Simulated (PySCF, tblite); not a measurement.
# SO₂: protonation, NMR shifts, electronic excitations, part 2 of 3

tblite 0.8.0 and PySCF 2.14.0. Atoms count from 0. Earlier steps stand in the parts before.

### Step 12. Optimising the geometry with GFN2-xTB

This step treats HSO₂+, `O=[SH+]=O`.

The job: settings as JSON, then the geometry in Å.

```
{"job": {"kind": "relax", "xc": "GFN2-xTB", "basis": "xTB"}, "charge": 1, "multiplicity": 1}
O     -1.224900    -0.080600     0.222500
S     -0.002300     0.153600    -0.505000
O      1.273900    -0.082800     0.233700
H      0.075800     0.557200    -1.822200
```

What it wrote:

```text
step      E/eV     max force
  0    -306.55418    6.635
  1    -306.98579    3.103
  2    -307.03832    1.731
  3    -307.05705    1.004
  4    -307.07555    0.465
  5    -307.09030    0.344
  6    -307.09494    0.266
  7    -307.09686    0.143
  8    -307.09762    0.064
  9    -307.09777    0.032
 10    -307.09781    0.028
 11    -307.09786    0.036
 12    -307.09792    0.032
 13    -307.09794    0.013
 14    -307.09794    0.002
```

Relaxation path:

```
step  energy from step 0 (eV)  largest force (eV/Å)
   0                   0.0000                6.6346
   1                  -0.4316                3.1027
   2                  -0.4841                1.7308
   3                  -0.5029                1.0044
   4                  -0.5214                0.4648
   5                  -0.5361                0.3440
   6                  -0.5408                0.2656
   7                  -0.5427                0.1426
   8                  -0.5434                0.0637
   9                  -0.5436                0.0316
  10                  -0.5436                0.0279
  11                  -0.5437                0.0362
  12                  -0.5437                0.0321
  13                  -0.5438                0.0134
  14                  -0.5438                0.0020
```

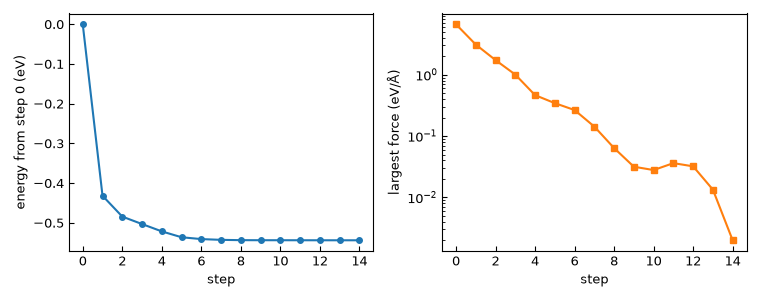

Energy and largest force along the relaxation.

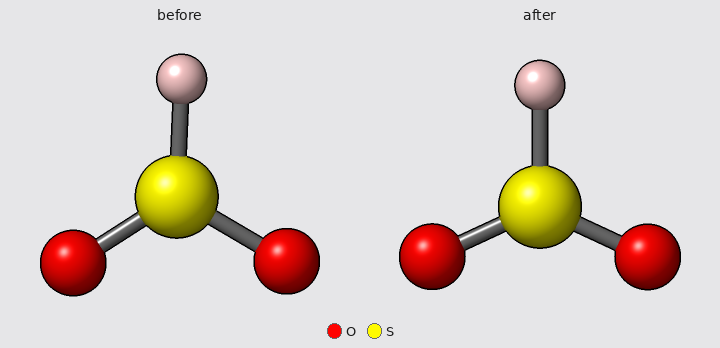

The geometry before (left) and after (right).

Close pairs (by a distance rule), those that changed most:

```
 bond  before (Å)  after (Å)  change (Å)
S1–O2       1.493      1.391      -0.102
O0–S1       1.442      1.391      -0.051
S1–H3       1.380      1.425      +0.046
```

The next job starts from the end point, and lists it.

### Step 13. Vibrational analysis with GFN2-xTB

The job: settings as JSON, then the geometry in Å.

```
{"job": {"kind": "ir", "xc": "GFN2-xTB", "basis": "xTB"}, "charge": 1, "multiplicity": 1}
O     -1.238995    -0.051808     0.136095
S      0.029817     0.118249    -0.408164
O      1.282234    -0.060977     0.170043
H      0.049531     0.541921    -1.769088
```

What it wrote:

```text
mode    cm-1     km/mol
  1     396.8      4.08
  2     446.6    154.83
  3     834.8      0.15
  4    1181.0     93.92
  5    1452.3    339.89
  6    1795.9      7.99
ZPE 36.531  H(298)-E 48.215  G(298)-E -27.615 kJ/mol  S 254.33 J/(mol K)
```

The strongest bands and the atoms that carry them (share of the mass-weighted mode):

```csv
cm⁻¹,km/mol,atoms
397,4.1,"H3 64 %, S1 24 %"
447,154.8,"O2 33 %, O0 33 %, S1 33 %"
835,0.1,H3 93 %
1181,93.9,"O0 42 %, O2 42 %, S1 14 %"
1452,339.9,"S1 46 %, O2 27 %, O0 27 %"
1796,8.0,H3 95 %
```

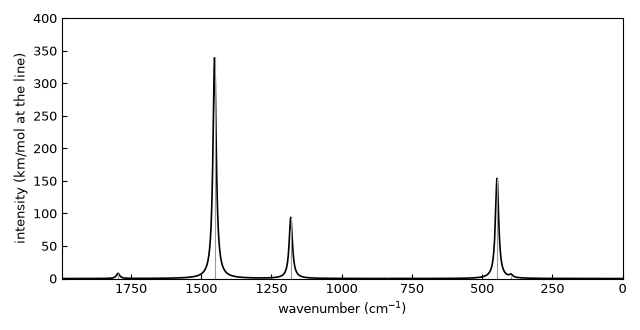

The infrared spectrum from these modes, unscaled. Lines are broadened to a width of 14 cm⁻¹ (Lorentzian).

### Step 14. Relaxing the molecule at PBE0-D3(BJ)/def2-SVP

This step treats HSO2+, `O=[SH+]=O`.

The job: settings as JSON, then the geometry in Å.

```
{"job": {"xc": "PBE0", "basis": "def2-SVP", "d3": "d3bj", "grid": 1, "kind": "geom"}, "charge": 1, "multiplicity": 1}
O     -1.238995    -0.051808     0.136095
S      0.029817     0.118249    -0.408164
O      1.282234    -0.060977     0.170043
H      0.049531     0.541921    -1.769088
```

What it wrote:

```text
step   0  E = -548.22734075  max force = 0.045920
step   1  E = -548.22200635  max force = 0.045559
step   2  E = -548.22704172  max force = 0.022678
step   3  E = -548.23013962  max force = 0.013370
step   4  E = -548.23094663  max force = 0.010338
step   5  E = -548.23124733  max force = 0.001865
step   6  E = -548.23127981  max force = 0.000397
step   7  E = -548.23128378  max force = 0.000596
step   8  E = -548.23128393  max force = 0.000578
optimisation converged
```

It took 5.2 s on 1 thread of Arm Neoverse V2, shared host.

The steps of the relaxation: (the energy doesn't fall at every step)

```csv
step,energy from step 0 (eV),largest force component (eV/Å)
0,0.0000,2.3613
1,0.1452,2.3427
2,0.0081,1.1662
3,-0.0762,0.6875
4,-0.0981,0.5316
5,-0.1063,0.0959
6,-0.1072,0.0204
7,-0.1073,0.0306
8,-0.1073,0.0297
```

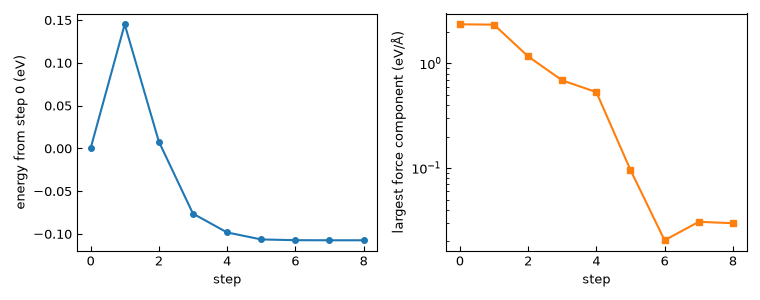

Energy and largest force along the relaxation.

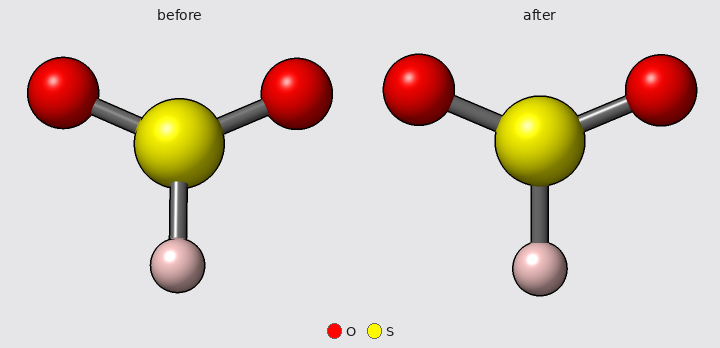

The geometry before (left) and after (right).

Distances of close pairs at the start and the end, largest changes first:

```csv
bond,before (Å),after (Å),change (Å)
S1–H3,1.425,1.382,-0.044
S1–O2,1.391,1.418,+0.027
O0–S1,1.391,1.418,+0.027
```

The next job starts from the end point, and lists it.

| at the end point | value |
| --- | --- |
| point group (found at 0.08 Å tolerance) | C2v |
| rotational constants (GHz, main isotopes) | 66.594, 9.250, 8.122 |

### Step 15. Harmonic vibrations (HSO2+, O=[SH+]=O): PBE0-D3(BJ)/def2-SVP

The job: settings as JSON, then the geometry in Å.

```
{"job": {"xc": "PBE0", "basis": "def2-SVP", "d3": "d3bj", "grid": 2, "kind": "hessian"}, "charge": 1, "multiplicity": 1}
O     -1.285005     0.255547     0.126259
S      0.027625     0.148690    -0.400589
O      1.328446     0.241886     0.157212
H      0.042952    -0.095126    -1.760359
```

What it wrote:

```text
coarse grid: 4416 points
cycle   1  E = -547.9229068459  dE =  1.436e+00  |g| = 1.036e+00  |ddm| = 2.561e+00
cycle   2  E = -547.2257269300  dE =  6.972e-01  |g| = 2.158e+00  |ddm| = 2.557e+00
cycle   3  E = -548.1630622266  dE = -9.373e-01  |g| = 7.539e-02  |ddm| = 1.730e+00
cycle   4  E = -548.1641233804  dE = -1.061e-03  |g| = 3.747e-02  |ddm| = 1.129e-01
cycle   5  E = -548.1644356575  dE = -3.123e-04  |g| = 2.502e-03  |ddm| = 3.539e-02
cycle   6  E = -548.1644367045  dE = -1.047e-06  |g| = 1.728e-03  |ddm| = 3.409e-03
final grid: 39536 points
cycle   7  E = -548.2312824784  dE = -4.567e-06  |g| = 7.451e-03  |ddm| = 1.743e-02
cycle   8  E = -548.2312283844  dE =  5.409e-05  |g| = 1.796e-02  |ddm| = 1.735e-02
cycle   9  E = -548.2312915498  dE = -6.317e-05  |g| = 3.293e-03  |ddm| = 1.352e-02
cycle  10  E = -548.2312935799  dE = -2.030e-06  |g| = 9.916e-04  |ddm| = 2.747e-03
cycle  11  E = -548.2312937796  dE = -1.997e-07  |g| = 4.217e-05  |ddm| = 7.943e-04
cycle  12  E = -548.2312937801  dE = -4.646e-10  |g| = 8.319e-06  |ddm| = 4.917e-05
cycle  13  E = -548.2312937801  dE = -2.274e-11  |g| = 1.604e-06  |ddm| = 1.339e-05
converged SCF energy = -548.2312937801

mode    cm-1
  1     489.5
  2     599.3
  3    1010.5
  4    1216.4
  5    1575.7
  6    2486.7
ZPE 44.130  H(298)-E 55.220  G(298)-E -19.685 kJ/mol  S 251.23 J/(mol K)
```

Wall time 9.1 s (1 thread of Arm Neoverse V2, shared host); peak memory 0.69 GiB.

Zero-point energy 44.13 kJ/mol (xTB gave 36.53).

### Step 16. Single point (HSO2+, O=[SH+]=O): wB97X-D3(BJ)/def2-TZVP

Geometry: PBE0-D3(BJ)/def2-SVP.

The job: settings as JSON, then the geometry in Å.

```
{"job": {"kind": "sp", "xc": "wB97X", "basis": "def2-TZVP", "d3": "d3bj", "grid": 2}, "charge": 1, "multiplicity": 1}
O     -1.285005     0.255547     0.126259
S      0.027625     0.148690    -0.400589
O      1.328446     0.241886     0.157212
H      0.042952    -0.095126    -1.760359
```

What it wrote:

```text
coarse grid: 4416 points
cycle   1  E = -548.6780320543  dE =  1.390e+00  |g| = 1.011e+00  |ddm| = 2.040e+00
cycle   2  E = -548.5531172561  dE =  1.249e-01  |g| = 1.442e+00  |ddm| = 1.408e+00
cycle   3  E = -548.9029811841  dE = -3.499e-01  |g| = 8.309e-02  |ddm| = 7.375e-01
cycle   4  E = -548.9040482413  dE = -1.067e-03  |g| = 1.972e-02  |ddm| = 5.974e-02
cycle   5  E = -548.9041348282  dE = -8.659e-05  |g| = 3.551e-03  |ddm| = 1.687e-02
cycle   6  E = -548.9041388647  dE = -4.037e-06  |g| = 7.636e-04  |ddm| = 3.343e-03
final grid: 39536 points
cycle   7  E = -548.9141446860  dE = -1.484e-05  |g| = 4.390e-03  |ddm| = 1.214e-02
cycle   8  E = -548.9141437890  dE =  8.970e-07  |g| = 4.788e-03  |ddm| = 3.604e-03
cycle   9  E = -548.9141473391  dE = -3.550e-06  |g| = 7.248e-04  |ddm| = 2.268e-03
cycle  10  E = -548.9141474225  dE = -8.339e-08  |g| = 7.161e-05  |ddm| = 4.542e-04
cycle  11  E = -548.9141474235  dE = -1.056e-09  |g| = 6.590e-05  |ddm| = 7.149e-05
converged SCF energy = -548.9141474235
```

Wall time 1.3 s (1 thread of Arm Neoverse V2, shared host).

### Step 17. Protonation: wB97X-D3(BJ)/def2-TZVP

This step combines the energies above: geometries from PBE0-D3(BJ)/def2-SVP, zero-point and thermal terms from PBE0-D3(BJ)/def2-SVP.

The job: settings as JSON, then the geometry in Å.

```
{"job": {"kind": "pa", "geom": {"xc": "PBE0", "basis": "def2-SVP", "d3": "d3bj", "grid": 1}, "hess": 1, "level": {"xc": "wB97X", "basis": "def2-TZVP", "d3": "d3bj"}}, "charge": 0, "multiplicity": 1}
O     -1.241108    -0.074501     0.227759
S      0.008476     0.144963    -0.482005
O      1.256413    -0.075214     0.230469
```

Output (the driver's rows laid out field by field):

```text
protonation site by site, wB97X-D3(BJ)/def2-TZVP // PBE0-D3(BJ)/def2-SVP

row 1
  formula                 HO2S
  charge                  1
  multiplicity            1
  smiles                  O=[S+]O
  kept                    yes
  pieces                  1
  point_group             Cs
  atom                    0
  element                 O
  electronic              672.73
  enthalpy                649.12
  free_energy             619.97
  share_gas               1.0

row 2
  formula                 HO2S
  charge                  1
  multiplicity            1
  smiles                  O=[SH+]=O
  kept                    yes
  pieces                  1
  point_group             C2v
  atom                    1
  element                 S
  electronic              493.86
  enthalpy                473.94
  free_energy             442.27
  share_gas               7.384e-32
```

Wall time 43 s (1 thread of Arm Neoverse V2, shared host).

Energy given off on adding a proton (kJ/mol, gas phase, 298 K for the thermal columns):

```csv
site,product,electronic,enthalpy,free energy
O0,O=[S+]O,672.7,649.1,620.0
S1,O=[SH+]=O,493.9,473.9,442.3
```

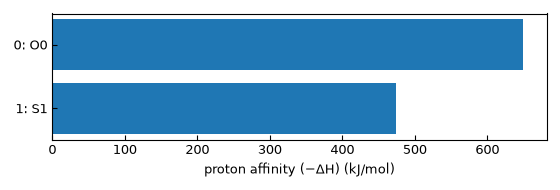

Energy given off on adding a proton, as enthalpies.

### Step 18. NMR shifts: GIAO PBE0/pcSseg-1

The job: settings as JSON, then the geometry in Å.

```
{"job": {"kind": "nmr", "xc": "PBE0", "basis": "pcSseg-1", "pop": false}, "charge": 0, "multiplicity": 1}
O     -1.241108    -0.074501     0.227759
S      0.008476     0.144963    -0.482005
O      1.256413    -0.075214     0.230469
```

Level: GIAO PBE0/pcSseg-1 NMR shielding, non-relativistic, gas phase.

What it wrote:

```text
coarse grid: 3800 points
cycle   1  E = -548.0381875753  dE =  8.058e-01  |g| = 9.868e-01  |ddm| = 2.214e+00
cycle   2  E = -547.5473752654  dE =  4.908e-01  |g| = 1.885e+00  |ddm| = 1.732e+00
cycle   3  E = -548.2248499281  dE = -6.775e-01  |g| = 3.621e-02  |ddm| = 1.191e+00
cycle   4  E = -548.2251202534  dE = -2.703e-04  |g| = 1.704e-02  |ddm| = 6.027e-02
cycle   5  E = -548.2251813395  dE = -6.109e-05  |g| = 2.055e-03  |ddm| = 1.369e-02
cycle   6  E = -548.2251821327  dE = -7.932e-07  |g| = 1.219e-03  |ddm| = 2.588e-03
final grid: 34168 points
cycle   7  E = -548.2654309225  dE = -6.074e-06  |g| = 7.450e-03  |ddm| = 1.298e-02
cycle   8  E = -548.2654014587  dE =  2.946e-05  |g| = 1.447e-02  |ddm| = 1.185e-02
cycle   9  E = -548.2654373781  dE = -3.592e-05  |g| = 3.778e-03  |ddm| = 9.537e-03
cycle  10  E = -548.2654398748  dE = -2.497e-06  |g| = 1.094e-03  |ddm| = 2.588e-03
cycle  11  E = -548.2654401064  dE = -2.317e-07  |g| = 3.937e-05  |ddm| = 7.442e-04
cycle  12  E = -548.2654401068  dE = -3.470e-10  |g| = 7.779e-06  |ddm| = 4.105e-05
converged SCF energy = -548.2654401068

GIAO shielding tensors (ppm)
atom      isotropic    diamagn.    paramagn.     s11        s22        s33       span
  0 O     -392.250     399.742    -791.992   -992.409   -295.032    110.690   1103.098
  1 S     -333.264    1052.866   -1386.129   -704.288   -299.496      3.993    708.281
  2 O     -392.275     399.729    -792.004   -992.463   -295.032    110.670   1103.133
```

It took 0.96 s on 1 thread of Arm Neoverse V2, shared host.

Shifts follow as δ = σ(reference) − σ, with reference shieldings (ppm) from runs at the same level and on the same kind of geometry: $^{17}$O H2O 334.6, $^{33}$S CS2 496. The references are single molecules in the gas phase, so shifts against H2O, NH3, PH3, H3PO4 or CFCl3 are not on the usual liquid scales and can be off by tens of ppm. Atoms listed in one row are averaged.

| atoms | environment | σ (ppm) | δ (ppm) |
| --- | --- | --- | --- |
| O0, O2 | S=O oxygen | -392.3 | 726.8 |
| S1 | sulfur bonded to 2 O | -333 | 829 |

### Step 19. Electronic excitations: TDDFT CAM-B3LYP/def2-SVPD

The job: settings as JSON, then the geometry in Å.

```
{"job": {"kind": "uv", "xc": "CAM-B3LYP", "basis": "def2-SVPD", "nstates": 6, "ntriplets": 0}, "charge": 0, "multiplicity": 1}
O     -1.241108    -0.074501     0.227759
S      0.008476     0.144963    -0.482005
O      1.256413    -0.075214     0.230469
```

With the program's defaults for keys left out, this is: TDDFT CAM-B3LYP/def2-SVPD, vertical, gas phase, core orbitals frozen in the response.

What it wrote:

```text
coarse grid: 3800 points
cycle   1  E = -548.0788537650  dE =  7.571e-01  |g| = 9.411e-01  |ddm| = 2.250e+00
cycle   2  E = -547.8149895742  dE =  2.639e-01  |g| = 1.529e+00  |ddm| = 1.742e+00
cycle   3  E = -548.2600947473  dE = -4.451e-01  |g| = 4.573e-02  |ddm| = 1.064e+00
cycle   4  E = -548.2605350567  dE = -4.403e-04  |g| = 1.411e-02  |ddm| = 6.316e-02
cycle   5  E = -548.2605824510  dE = -4.739e-05  |g| = 2.236e-03  |ddm| = 1.297e-02
cycle   6  E = -548.2605846420  dE = -2.191e-06  |g| = 5.395e-04  |ddm| = 4.270e-03
final grid: 34168 points
cycle   7  E = -548.3305875978  dE = -3.341e-06  |g| = 1.608e-03  |ddm| = 9.540e-03
cycle   8  E = -548.3305870404  dE =  5.574e-07  |g| = 2.410e-03  |ddm| = 2.533e-03
cycle   9  E = -548.3305880759  dE = -1.035e-06  |g| = 3.595e-04  |ddm| = 1.581e-03
cycle  10  E = -548.3305880951  dE = -1.926e-08  |g| = 1.938e-04  |ddm| = 3.520e-04
cycle  11  E = -548.3305881027  dE = -7.602e-09  |g| = 3.684e-05  |ddm| = 1.604e-04
cycle  12  E = -548.3305881033  dE = -6.032e-10  |g| = 6.900e-06  |ddm| = 5.681e-05
converged SCF energy = -548.3305881033

Static polarisability (au): isotropic 25.518, principal 19.456 22.802 34.295

Singlet excitations
state   eV       nm        f      main configurations
  1   3.9742    312.0   0.00423   H->L 0.99
  2   4.3574    284.5   0.00000   H-1->L 0.99
  3   6.2228    199.2   0.06649   H-2->L 0.88
  4   8.2865    149.6   0.00275   H-5->L 0.98
  5   8.3789    148.0   0.00000   H-3->L 0.99
  6   8.5212    145.5   0.04281   H->L+1 0.73, H->L+2 0.14, H->L+5 0.11
```

It took 1.8 s on 1 thread of Arm Neoverse V2, shared host.

The orbitals next to the gap, with their largest atomic shares:

| orbital | eV | atoms |
| --- | --- | --- |
| HOMO−3 | -15.66 | O0 41 %, O2 41 %, S1 18 % |
| HOMO−2 | -12.21 | O2 44 %, O0 44 %, S1 13 % |
| HOMO−1 | -11.91 | O2 46 %, O0 46 %, S1 8 % |
| HOMO | -11.21 | S1 34 %, O2 33 %, O0 33 % |
| LUMO | -2.67 | S1 48 %, O2 26 %, O0 26 % |
| LUMO+1 | 0.95 | S1 75 %, O0 12 %, O2 12 % |
| LUMO+2 | 1.26 | S1 90 %, O0 5 %, O2 5 % |

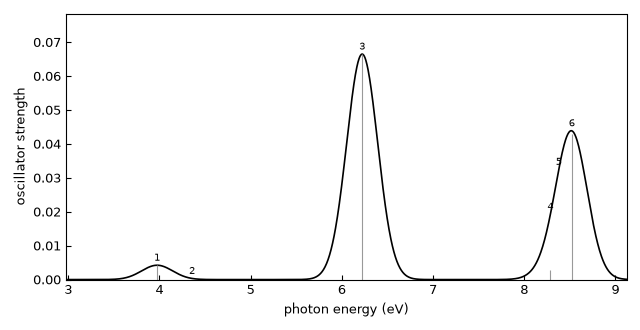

Absorption spectrum from the 6 singlet states computed; above the last one it falls off for lack of states. Lines are broadened to a width of 0.40 eV (Gaussian).

Further results of this job:

| property | computed |
| --- | --- |
| dipole moment (D) | 1.88 |
| polarisability (Å³) | 3.78 |
| HOMO–LUMO gap (eV) | 8.53 |
| −ε(HOMO) (eV) | 11.21 |

### Step 20. NMR shifts (HSO2+, O=[S+]O): GIAO PBE0/pcSseg-1

The job: settings as JSON, then the geometry in Å.

```
{"job": {"kind": "nmr", "xc": "PBE0", "basis": "pcSseg-1", "pop": false}, "charge": 1, "multiplicity": 1}
O     -1.426674     0.133571    -0.026905
S      0.013233     0.095829    -0.586263
O      0.996226    -0.338979     0.351538
H     -1.624470    -0.123634     0.909240
```

With the program's defaults for keys left out, this is: GIAO PBE0/pcSseg-1 NMR shielding, non-relativistic, gas phase.

What it wrote:

```text
coarse grid: 4416 points
cycle   1  E = -548.3147702445  dE =  1.158e+00  |g| = 8.859e-01  |ddm| = 2.225e+00
cycle   2  E = -547.6647632958  dE =  6.500e-01  |g| = 1.994e+00  |ddm| = 1.833e+00
cycle   3  E = -548.4206394001  dE = -7.559e-01  |g| = 5.486e-01  |ddm| = 1.349e+00
cycle   4  E = -548.4767749697  dE = -5.614e-02  |g| = 1.313e-01  |ddm| = 3.639e-01
cycle   5  E = -548.4798859994  dE = -3.111e-03  |g| = 2.371e-02  |ddm| = 7.918e-02
cycle   6  E = -548.4799831384  dE = -9.714e-05  |g| = 4.095e-03  |ddm| = 1.509e-02
cycle   7  E = -548.4799866524  dE = -3.514e-06  |g| = 1.022e-03  |ddm| = 3.425e-03
final grid: 39536 points
cycle   8  E = -548.5196002753  dE = -1.039e-05  |g| = 6.801e-03  |ddm| = 1.259e-02
cycle   9  E = -548.5195781319  dE =  2.214e-05  |g| = 1.273e-02  |ddm| = 9.463e-03
cycle  10  E = -548.5196057447  dE = -2.761e-05  |g| = 3.230e-03  |ddm| = 7.831e-03
cycle  11  E = -548.5196075958  dE = -1.851e-06  |g| = 8.446e-04  |ddm| = 2.015e-03
cycle  12  E = -548.5196077318  dE = -1.360e-07  |g| = 5.040e-05  |ddm| = 5.557e-04
cycle  13  E = -548.5196077324  dE = -5.965e-10  |g| = 1.235e-05  |ddm| = 4.409e-05
converged SCF energy = -548.5196077324

GIAO shielding tensors (ppm)
atom      isotropic    diamagn.    paramagn.     s11        s22        s33       span
  0 O      -84.441     392.135    -476.576   -491.884    108.303    130.257    622.141
  1 S     -291.768    1050.563   -1342.331   -933.795    -27.022     85.513   1019.308
  2 O     -496.557     393.638    -890.195  -1045.637   -583.730    139.697   1185.334
  3 H       18.024      27.266      -9.241      9.788     17.439     26.846     17.059
```

Wall time 1.2 s (1 thread of Arm Neoverse V2, shared host).

Shifts follow as δ = σ(reference) − σ, with reference shieldings (ppm) from runs at the same level and on the same kind of geometry: $^{1}$H TMS 31.27, $^{17}$O H2O 334.6, $^{33}$S CS2 496. The references are single molecules in the gas phase, so shifts against H2O, NH3, PH3, H3PO4 or CFCl3 are not on the usual liquid scales and can be off by tens of ppm.

| atoms | environment | σ (ppm) | δ (ppm) |
| --- | --- | --- | --- |
| H3 | hydrogen on an oxygen bonded to S | 18.02 | 13.24 |
| O2 | S=O oxygen | -496.6 | 831.1 |
| O0 | oxygen bonded to S, H | -84.4 | 419.0 |
| S1 | sulfur bonded to 2 O | -292 | 787 |

(Part 2 of 3 ends here.)
